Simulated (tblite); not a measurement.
**Frequency calculation of C₆H₁₃AlO**

The run: frequency calculation of C₆H₁₃AlO, SMILES C=CC[O+](C)[AlH2-][CH]=C. Method and program: GFN2-xTB harmonic vibrations, gas phase (tblite 0.8.0).

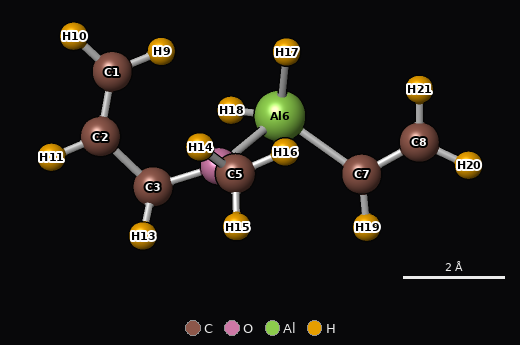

Fig. 1: The structure as given in the input (ball-and-stick view, seen at a tilt; atoms are numbered from 1 in the order of the input). Sticks mark near contacts.

**Input**
```
{"job": {"kind": "ir", "xc": "GFN2-xTB", "basis": "xTB"}, "charge": 0, "multiplicity": 1}
C     -2.534275     1.297040    -0.257354
C     -2.699416    -0.010490    -0.203399
C     -1.555633    -0.984325    -0.281172
O     -0.343076    -0.460726     0.228503
C     -0.263221    -0.433255     1.635130
Al     1.007297     0.490767    -0.712295
C      2.664975    -0.562459    -0.326700
C      3.728929     0.166466     0.018829
H     -1.547622     1.730605    -0.346976
H     -3.366022     1.978442    -0.220634
H     -3.680247    -0.459821    -0.131704
H     -1.347668    -1.209078    -1.333441
H     -1.798015    -1.919795     0.239044
H     -1.099452     0.123399     2.064609
H     -0.246635    -1.449521     2.040127
H      0.672112     0.072022     1.877170
H      0.916839     1.870317     0.048713
H      0.271339     0.408264    -2.099847
H      2.852671    -1.636766    -0.428338
H      4.719303    -0.234457     0.206991
H      3.638898     1.240314     0.136975
```

The first line tells a small driver script what to run in tblite; the rest is the geometry in Å.

Hardware: 1 CPU thread, shared host.

Command:
```bash
OMP_NUM_THREADS=1 python <driver script> task.json out
```

**The program's output**
```
mode    cm-1     km/mol
  1      36.2      1.15
  2      50.3      0.60
  3      57.2      0.47
  4      88.7      0.75
  5     108.1      1.22
  6     143.3      0.35
  7     154.3      2.03
  8     182.6      0.84
  9     208.5      0.29
 10     276.8      2.45
 11     309.0      0.73
 12     337.1     10.27
 13     421.4     10.22
 14     487.3    105.27
 15     543.4      3.67
 16     547.1      1.07
 17     581.0     22.51
 18     633.6      6.76
 19     717.0    662.43
 20     783.5    427.89
 21     901.6     12.07
 22     912.5     21.85
 23     919.0     17.27
 24     954.2     23.56
 25     955.0      2.68
 26     971.0      8.82
 27    1008.8     16.04
 28    1058.8      5.46
 29    1072.6     26.59
 30    1105.1     28.47
 31    1133.4      4.65
 32    1157.6     29.26
 33    1242.3      7.51
 34    1272.0      5.17
 35    1273.3      1.58
 36    1324.1      4.39
 37    1390.1      2.19
 38    1393.7      9.46
 39    1416.1      1.05
 40    1425.1      6.63
 41    1451.2      9.78
 42    1472.0      2.45
 43    1613.2     30.99
 44    1618.3    355.53
 45    1656.8    302.50
 46    1708.2      3.93
 47    2895.3     91.53
 48    2909.0     35.69
 49    2931.7      5.11
 50    2953.4     27.74
 51    2974.8     18.63
 52    3002.3     93.95
 53    3002.9     20.73
 54    3013.7     62.02
 55    3057.0      0.59
 56    3069.5     36.10
 57    3134.0     27.96
```

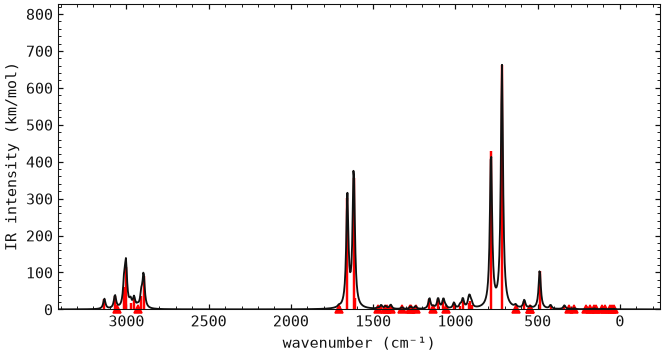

Fig. 2: Harmonic infrared spectrum, unscaled: sticks (degenerate modes added up, dark ones marked on the axis) with a Lorentzian envelope of 16 cm⁻¹ full width, scaled to the tallest stick. 57 modes from 36 to 3134 cm⁻¹, none imaginary. The strongest line is at 717 cm⁻¹ (662 km/mol).

**Key numbers**

| quantity | value |
| --- | --- |
| outcome | converged |
| total energy | −667.9855 eV |
| zero-point energy | 102.9520 kcal/mol |
| wall time | 1.4 s |
| peak memory | 0.18 GiB |

Hardware: one thread of Arm Neoverse N1. The machine was shared with other jobs.
